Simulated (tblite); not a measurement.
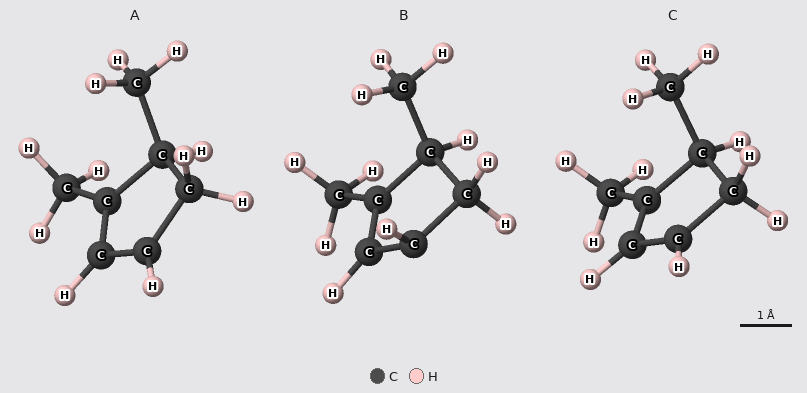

3 geometries from one relaxation of C7H11 (multiplicity 2), in shuffled order. The picture is a ball-and-stick view, seen from a free direction.

All numbers below come from tblite, GFN2-xTB geometry optimisation, gas phase. 

Put them in the order of the run, from the start to the converged end.

Answer. B, C, A. They are steps 0, 21, 92, at +113.7 kJ/mol, +8.22 kJ/mol relative to the last. An H atom moves most after the best rigid fit: 1.35 Å. Largest moves by element: H 1.35 Å, C 0.31 Å. Among the contacts that change: C–C 1.493 → 1.374 Å, C–C 1.331 → 1.381 Å, C–H 1.134 → 1.091 Å, C–C 1.491 → 1.532 Å. Among the angles between lasting bonds that change: C–C–H 114.1° → 126.6°, C–C–H 114.6° → 123.0°, C–C–C 103.3° → 110.3°. The energy falls by 113.7 kJ/mol in 92 geometry steps. The run took 0.44 s on 1 thread of Arm Neoverse V2, with other jobs on the host.
